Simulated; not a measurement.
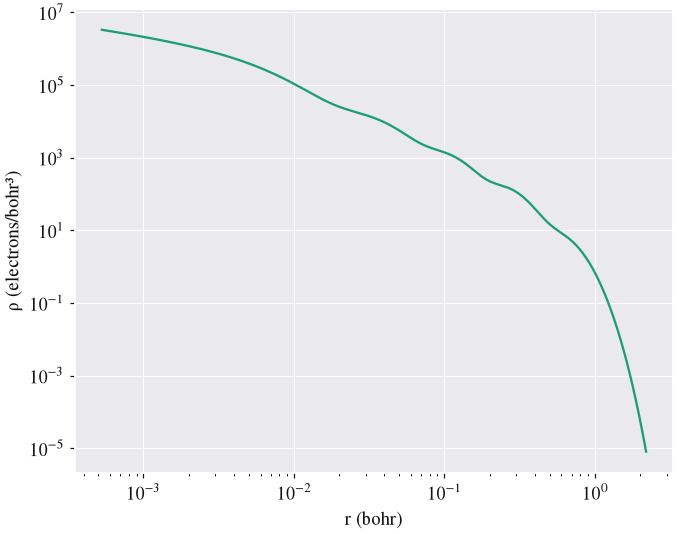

The americium ion Am²¹⁺ in the configuration [Xe] 4f14 5d6 (high spin). Level of theory: scalar-relativistic Kohn-Sham, PBE, spin-polarised, spherical densities, point nucleus. Computed with the in-house radial solver.

The plot shows the electron density ρ(r) on a logarithmic scale.

### What does the plot show?

The density falls from 3.3×10⁶ electrons/bohr³ at the inner end (r = 0.00053 bohr) to 0.001 at r = 1.72 bohr, a common measure of the size of an atom or ion. The steps in the slope mark the shells; the radial density has its minima at 0.016, 0.071 and 0.20 bohr.

The run behind this took 0.3 s of wall time on one thread (processor not recorded).
